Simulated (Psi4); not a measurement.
**HfH4O4 (SMILES O[Hf](O)(O)O): M06-L/def2-SVP (core potential)**

What is the vertical singlet–triplet gap of HfH4O4 at M06-L/def2-SVP (core potential)? Input form: a QCSchema input.

Program for the calculation: Psi4 1.11.

5 further runs of the same task are left out: 3 that didn't finish, 2 set aside as unsound or not needed.

**1. The structure to begin with**

The species is HfH4O4 (9 atoms), meant as a singlet with charge 0. SMILES: `O[Hf](O)(O)O`. The coordinates come from a PBE0-D4/def2-TZVP relaxation. This is one conformer, not always the lowest.

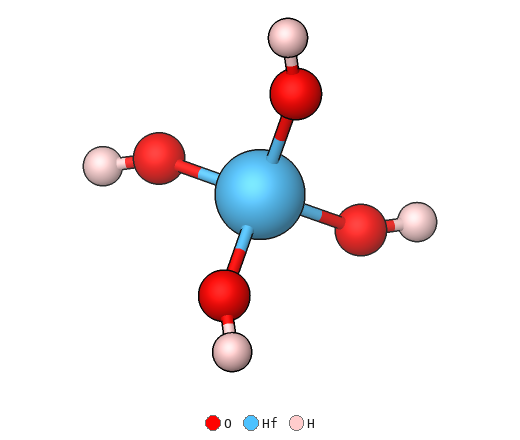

Viewed from a chosen angle; oxygen red, hafnium blue, hydrogen pink.

**2. Energy and forces at M06-L/def2-SVP (core potential)**

input.json

```json
{
  "schema_name": "qcschema_input",
  "schema_version": 1,
  "molecule": {
    "schema_name": "qcschema_molecule",
    "schema_version": 2,
    "symbols": ["O", "Hf", "O", "O", "O", "H", "H", "H", "H"],
    "geometry": [-0.87962972, 0.17617917, 3.5444837, -5.669e-05, -5.669e-05, -7.559e-05, 3.55699369, 0.73064371, -0.42690803, -0.70545366, -3.36017871, -1.25734817, -1.97215598, 2.45314797, -1.86056765, -1.22832198, -0.48278723, 5.17941805, 4.98358574, 1.75485637, -0.8073099, -0.40360771, -4.84155392, -2.22857292, -3.35135369, 3.56976824, -2.1431006],
    "molecular_charge": 0,
    "molecular_multiplicity": 1,
    "fix_symmetry": "c1",
    "fix_com": true,
    "fix_orientation": true
  },
  "driver": "gradient",
  "model": {
    "method": "m06-l",
    "basis": "def2-SVP"
  },
  "keywords": {
    "reference": "rks",
    "puream": true,
    "e_convergence": 1e-09,
    "d_convergence": 1e-08,
    "scf_type": "pk",
    "dft_radial_points": 99,
    "dft_spherical_points": 590,
    "scf_properties": ["DIPOLE", "LOWDIN_CHARGES", "WIBERG_LOWDIN_INDICES"]
  }
}
```

On the command line:

```
$ psi4 --qcschema input.json -n 1 --memory 2200MB
```

stdout:

```text
[...]
    !!!  WARNING: ECP capability is in beta. Please check occupations closely.  !!!
[...]
  Running in c1 symmetry.
[...]
  Nuclear repulsion =  209.799067305455594
[...]
  Multiplicity = 1
[...]
  Nalpha       = 24
  Nbeta        = 24
[...]
    Number of basis functions: 108
[...]
   @RKS iter   1:  -350.53475530575122   -5.16826e-01   1.35773e-02 DIIS/ADIIS
[...]
   @RKS iter  12:  -351.33560786057581   -1.81899e-12   4.45906e-09 DIIS
[...]
    Orbital Energies [Eh]
    ---------------------
    Doubly Occupied:
       1A    -18.936038     2A    -18.935942     3A    -18.935940
       4A    -18.935936     5A     -2.393821     6A     -1.263647
       7A     -1.263623     8A     -1.263621     9A     -0.910566
      10A     -0.896541    11A     -0.896181    12A     -0.896176
      13A     -0.450685    14A     -0.435588    15A     -0.435584
      16A     -0.435451    17A     -0.296881    18A     -0.295267
      19A     -0.272365    20A     -0.272360    21A     -0.271246
      22A     -0.256736    23A     -0.252135    24A     -0.252132
[...]
  @RKS Final Energy:  -351.33560786057581
   => Energetics <=
    Nuclear Repulsion Energy =            209.7990673054555941
    One-Electron Energy =                -916.1655347464629813
    Two-Electron Energy =                 397.0263428946434487
    DFT Exchange-Correlation Energy =     -41.9954833142117963
    Empirical Dispersion Energy =           0.0000000000000000
    VV10 Nonlocal Energy =                  0.0000000000000000
    Total Energy =                       -351.3356078605758057
[...]
 Multipole Moments:
 ------------------------------------------------------------------------------------
     Multipole            Electronic (a.u.)      Nuclear  (a.u.)        Total (a.u.)
 ------------------------------------------------------------------------------------
 L = 1.  Multiply by 2.5417464519 to convert [e a0] to [Debye]
 Dipole X            :          0.0025611           -0.0023433            0.0002178
 Dipole Y            :          0.0022365           -0.0020597            0.0001768
 Dipole Z            :          0.0035188           -0.0031937            0.0003251
 Magnitude           :                                                    0.0004294
[...]
  -Total Gradient:
     Atom            X                  Y                   Z
    ------   -----------------  -----------------  -----------------
       1        0.001063250663    -0.000192361096    -0.004181153802
       2        0.000003144409     0.000004898198     0.000003176744
       3       -0.004200148649    -0.000873920195     0.000533479133
       4        0.000805185076     0.003980590719     0.001473437867
       5        0.002323076730    -0.002914593402     0.002174773023
       6        0.000926233298     0.000345302483    -0.003844852244
       7       -0.003700913271    -0.001283167172     0.000607296728
       8        0.000306074394     0.003598605802     0.001635508024
       9        0.002474166448    -0.002661665315     0.001597841491
[...]
```

Wall time 41 s (1 thread of AMD EPYC 9R45 (Zen 5), shared host); peak memory 1 GiB.

**3. The triplet: the energy at UM06-L/def2-SVP (core potential)**

job.json

```json
{
 "schema_name": "qcschema_input",
 "schema_version": 1,
 "molecule": {
  "schema_name": "qcschema_molecule",
  "schema_version": 2,
  "symbols": ["O", "Hf", "O", "O", "O", "H", "H", "H", "H"],
  "geometry": [-0.87962972, 0.17617917, 3.5444837, -5.669e-05, -5.669e-05, -7.559e-05, 3.55699369, 0.73064371, -0.42690803, -0.70545366, -3.36017871, -1.25734817, -1.97215598, 2.45314797, -1.86056765, -1.22832198, -0.48278723, 5.17941805, 4.98358574, 1.75485637, -0.8073099, -0.40360771, -4.84155392, -2.22857292, -3.35135369, 3.56976824, -2.1431006],
  "molecular_charge": 0,
  "molecular_multiplicity": 3,
  "fix_symmetry": "c1",
  "fix_com": true,
  "fix_orientation": true
 },
 "driver": "energy",
 "model": {
  "method": "m06-l",
  "basis": "def2-SVP"
 },
 "keywords": {
  "reference": "uks",
  "puream": true,
  "e_convergence": 1e-09,
  "d_convergence": 1e-08,
  "scf_type": "pk",
  "dft_radial_points": 99,
  "dft_spherical_points": 590,
  "maxiter": 100
 }
}
```

On the command line:

```
$ psi4 --qcschema job.json -n 1 --memory 2200MB
```

stdout:

```text
[...]
    !!!  WARNING: ECP capability is in beta. Please check occupations closely.  !!!
[...]
  Running in c1 symmetry.
[...]
  Nuclear repulsion =  209.799067305455594
[...]
  Multiplicity = 3
[...]
  Nalpha       = 25
  Nbeta        = 23
[...]
    Number of basis functions: 108
[...]
   @UKS iter   1:  -350.38452022458904   -3.66591e-01   1.20452e-02 DIIS/ADIIS
[...]
   @UKS iter  69:  -351.06480918335842   -5.11591e-12   7.80225e-09 DIIS
[...]
   @S^2 Observed:                2.007349177E+00
[...]
    Orbital Energies [Eh]
    ---------------------
    Alpha Occupied:
       1A    -19.005505     2A    -19.005422     3A    -19.005393
       4A    -19.005372     5A     -2.438976     6A     -1.308311
       7A     -1.307994     8A     -1.307169     9A     -0.977835
      10A     -0.963164    11A     -0.962854    12A     -0.962720
      13A     -0.507493    14A     -0.492613    15A     -0.492511
      16A     -0.492384    17A     -0.365563    18A     -0.357941
      19A     -0.342431    20A     -0.338901    21A     -0.330653
      22A     -0.329109    23A     -0.316713    24A     -0.316245
      25A     -0.030904
    Alpha Virtual:
[...]
  @UKS Final Energy:  -351.06480918335842
   => Energetics <=
    Nuclear Repulsion Energy =            209.7990673054555941
    One-Electron Energy =                -913.4556024659757441
    Two-Electron Energy =                 394.3121608668413955
    DFT Exchange-Correlation Energy =     -41.7204348896796375
    Empirical Dispersion Energy =           0.0000000000000000
    VV10 Nonlocal Energy =                  0.0000000000000000
    Total Energy =                       -351.0648091833584203
[...]
 Multipole Moments:
 ------------------------------------------------------------------------------------
     Multipole            Electronic (a.u.)      Nuclear  (a.u.)        Total (a.u.)
 ------------------------------------------------------------------------------------
 L = 1.  Multiply by 2.5417464519 to convert [e a0] to [Debye]
 Dipole X            :          0.0052914           -0.0023433            0.0029482
 Dipole Y            :          0.0028995           -0.0020597            0.0008398
 Dipole Z            :          0.0066146           -0.0031937            0.0034210
 Magnitude           :                                                    0.0045935
[...]
```

The result, in JSON:

```text
{
 "driver": "energy",
 "model": {
  "method": "m06-l",
  "basis": "def2-SVP"
 },
 "success": true,
 "return_result": -351.0648091833584,
 "properties": {
  "calcinfo_nbasis": 108,
  "calcinfo_nmo": 108,
  "calcinfo_nalpha": 25,
  "calcinfo_nbeta": 23,
  "calcinfo_natom": 9,
  "nuclear_repulsion_energy": 209.7990673054556,
  "return_energy": -351.0648091833584,
  "scf_one_electron_energy": -913.4556024659757,
  "scf_two_electron_energy": 394.3121608668414,
  "scf_xc_energy": -41.72043488967964,
  "scf_dipole_moment": [0.002948169515193888, 0.0008397510033977262, 0.003420954047927083],
  "scf_total_energy": -351.0648091833584,
  "scf_iterations": 69
 }
}
```

Run time: 4.7 min. Hardware: 1 thread of AMD EPYC 9R45 (Zen 5), shared host; peak memory 1 GiB.

**4. What came out**

At M06-L/def2-SVP (core potential):

```
                                        quantity          value
                           singlet: total energy  -351.33561 Eh
                          singlet: dipole moment         0.00 D
                            singlet: HOMO energy       -6.86 eV
                            singlet: LUMO energy        0.55 eV
                          singlet: HOMO–LUMO gap        7.41 eV
               singlet: largest force on an atom     0.222 eV/Å
                           triplet: total energy  -351.06481 Eh
                          triplet: dipole moment         0.01 D
     triplet: HOMO energy (highest over α and β)       -0.84 eV
                                   triplet: ⟨S²⟩          2.007
vertical energy of the triplet above the singlet       7.369 eV
```

What this shows: At this shape the triplet lies 7.37 eV (711 kJ/mol) above the singlet.
